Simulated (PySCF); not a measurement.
NMR shielding calculation of C$_{6}$H$_{8}$N$_{2}$O

The run: NMR shielding calculation of C$_{6}$H$_{8}$N$_{2}$O, SMILES COCc1ccnnc1. Method and program: GIAO PBE0/pcSseg-1 NMR shielding, non-relativistic, gas phase (PySCF 2.14.0).

The geometry comes from this level: GFN2-xTB, NEB image 5 of 0 to 8. It belongs to a series of runs on one base structure; here: NEB image 5 of 0 to 8. Figures and captions count atoms from 1; the log counts them from 0 in places.

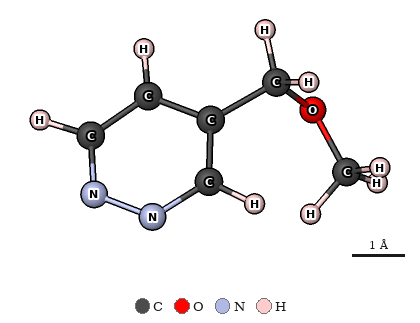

Fig. 1: The input geometry (ball-and-stick view, seen at a tilt). Bond lengths as drawn: C–C 1.39 to 1.51 Å, C–H 1.08 to 1.10 Å, C–N 1.32 Å, C–O 1.41 Å and N–N 1.30 Å.

## The input
```
{"job": {"kind": "nmr", "xc": "PBE0", "basis": "pcSseg-1", "pop": false}, "charge": 0, "multiplicity": 1}
C      2.001700    -1.127000     0.991200
O      1.763000    -0.920700    -0.379200
C      1.188900     0.327500    -0.704000
C     -0.275000     0.411700    -0.352200
C     -1.270200     0.212800    -1.295700
C     -2.591100     0.277500    -0.857000
N     -2.916500     0.483700     0.404300
N     -1.991100     0.674900     1.293400
C     -0.718600     0.662200     0.952200
H      2.599600    -0.310400     1.414900
H      1.071300    -1.223400     1.561100
H      2.560200    -2.058200     1.063700
H      1.311900     0.420100    -1.787300
H      1.740100     1.140900    -0.205600
H     -1.032000     0.021200    -2.331100
H     -3.422300     0.152400    -1.536500
H     -0.027000     0.866900     1.757900
```

The first line tells a small driver script what to run in PySCF; the rest is the geometry in Å.

Machine: 1 CPU thread, shared host.

Run as:
```bash
OMP_NUM_THREADS=1 python <driver script> task.json out
```

## What the program printed
```
coarse grid: 14688 points
cycle   1  E = -417.4601165428  dE =  1.572e+00  |g| = 5.549e-01  |ddm| = 3.940e+00
cycle   2  E = -417.4089697716  dE =  5.115e-02  |g| = 7.784e-01  |ddm| = 1.426e+00
cycle   3  E = -417.5187249053  dE = -1.098e-01  |g| = 1.003e-01  |ddm| = 8.768e-01
cycle   4  E = -417.5204214404  dE = -1.697e-03  |g| = 3.059e-02  |ddm| = 9.512e-02
cycle   5  E = -417.5205740000  dE = -1.526e-04  |g| = 1.896e-02  |ddm| = 4.949e-02
cycle   6  E = -417.5206621388  dE = -8.814e-05  |g| = 4.989e-03  |ddm| = 2.402e-02
cycle   7  E = -417.5206675498  dE = -5.411e-06  |g| = 8.403e-04  |ddm| = 5.212e-03
final grid: 143416 points
cycle   8  E = -417.5820313219  dE = -3.986e-05  |g| = 1.162e-02  |ddm| = 4.176e-02
cycle   9  E = -417.5820092546  dE =  2.207e-05  |g| = 1.628e-02  |ddm| = 2.245e-02
cycle  10  E = -417.5820575267  dE = -4.827e-05  |g| = 1.811e-03  |ddm| = 1.301e-02
cycle  11  E = -417.5820582545  dE = -7.278e-07  |g| = 3.094e-04  |ddm| = 1.947e-03
cycle  12  E = -417.5820582672  dE = -1.272e-08  |g| = 2.161e-04  |ddm| = 5.406e-04
cycle  13  E = -417.5820582786  dE = -1.139e-08  |g| = 3.704e-05  |ddm| = 2.578e-04
cycle  14  E = -417.5820582788  dE = -2.620e-10  |g| = 1.548e-05  |ddm| = 3.933e-05
```

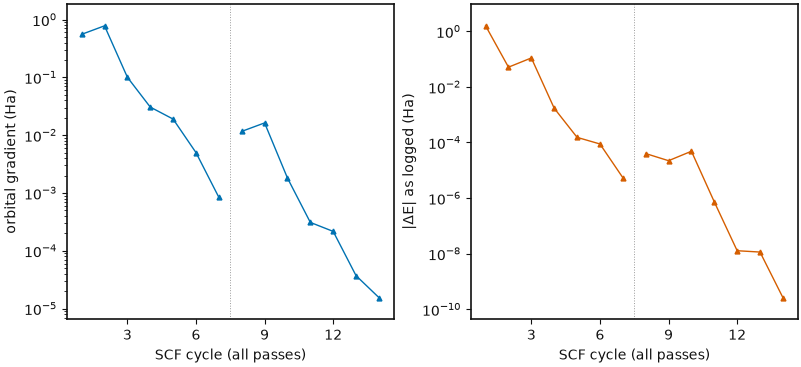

Fig. 2: Convergence of the self-consistent field: orbital gradient and size of the energy change against the SCF cycle. The dotted line marks the change from a coarse to the final integration grid. The first 7 cycles use a coarse grid, the final grid takes over at cycle 8, and the field converges after 14 cycles in all.

```
converged SCF energy = -417.5820582788

GIAO shielding tensors (ppm)
atom      isotropic    diamagn.    paramagn.     s11        s22        s33       span
  0 C      127.923     246.624    -118.702     92.422    112.147    179.199     86.776
  1 O      299.870     394.354     -94.484    236.618    312.035    350.956    114.338
  2 C      109.633     242.139    -132.507     88.389     95.555    144.954     56.566
  3 C       49.317     265.426    -216.109    -65.354     26.317    186.988    252.342
  4 C       55.421     252.798    -197.376    -58.646     52.965    171.946    230.592
  5 C       29.951     250.412    -220.462   -101.646     42.425    149.073    250.719
  6 N     -201.143     321.906    -523.049   -652.489   -208.539    257.598    910.088
  7 N     -199.229     321.951    -521.181   -642.278   -208.019    252.609    894.888
  8 C       30.620     249.426    -218.806    -92.892     44.996    139.757    232.649
  9 H       28.633      29.505      -0.872     24.889     26.583     34.427      9.538
 10 H       27.964      31.303      -3.339     23.214     27.874     32.805      9.591
 11 H       27.862      28.303      -0.441     23.520     25.808     34.258     10.738
 12 H       26.911      30.229      -3.318     22.508     26.525     31.699      9.191
 13 H       27.452      30.413      -2.961     24.415     27.035     30.907      6.492
 14 H       24.370      32.845      -8.474     21.144     22.119     29.848      8.704
 15 H       22.025      28.145      -6.119     18.769     19.621     27.687      8.918
 16 H       22.129      32.323     -10.194     17.918     19.374     29.094     11.176
```

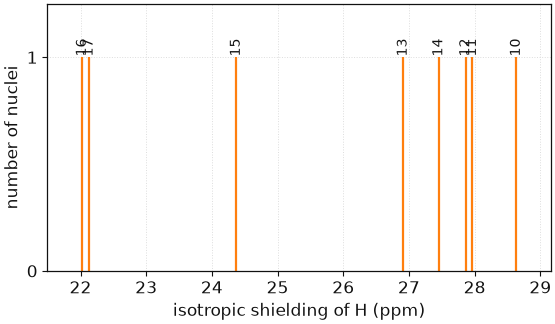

Fig. 3: Isotropic shieldings of the hydrogen nuclei in this fixed geometry, labelled by atom number; shielding grows to the right, so chemical shift grows to the left. The least shielded is H16 (22.0 ppm), the most shielded H10 (28.6 ppm).

## Results in brief

| quantity | value |
| --- | --- |
| outcome | converged |
| total energy | −417.582058 hartree |
| HOMO | −6.66 eV |
| LUMO | −1.51 eV |
| dipole moment | 3.49 D |
| isotropic shielding, C | 30.0 to 127.9 ppm |
| isotropic shielding, O | 299.9 ppm |
| isotropic shielding, N | −201.1 to −199.2 ppm |
| isotropic shielding, H | 22.0 to 28.6 ppm |
| wall time | 77 s |
| peak memory | 0.88 GiB |

Hardware used: one thread of Intel Xeon at 2.5 GHz. The machine was shared with other jobs.
